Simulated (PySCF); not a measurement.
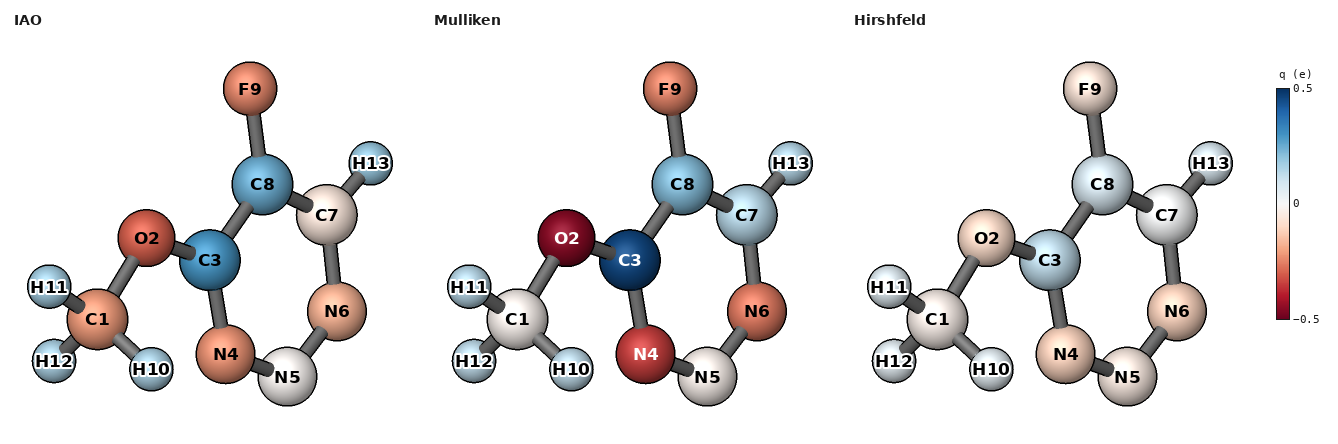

Atomic charges of one calculation by 3 schemes, on one colour scale. Computed geometry: GFN2-xTB optimisation. No frequency run is at hand to confirm it as a minimum. Computed with PBE0/pcSseg-1 (PySCF 2.14.0).

**On which atom do the schemes disagree most?**

On O2 (from −0.45 to −0.09 e).

List the charges (e), one line for each set of equivalent atoms.

```csv
atom,IAO,Mulliken,Hirshfeld
C1,−0.21,−0.02,−0.03
O2,−0.30,−0.45,−0.09
C3,0.30,0.46,0.13
N4,−0.23,−0.34,−0.11
N5,−0.01,−0.02,−0.04
N6,−0.17,−0.26,−0.11
C7,−0.06,0.14,0.01
C8,0.25,0.21,0.08
F9,−0.24,−0.24,−0.06
"H10, H12",0.16,0.13,0.05
H11,0.17,0.14,0.06
H13,0.19,0.14,0.07
```

The PBE0/pcSseg-1 NMR shielding run behind this (13 atoms in its input) needed 21 s (wall time) on one thread of Arm Neoverse V1, with a peak memory of 0.76 GiB. The host was shared with other jobs.
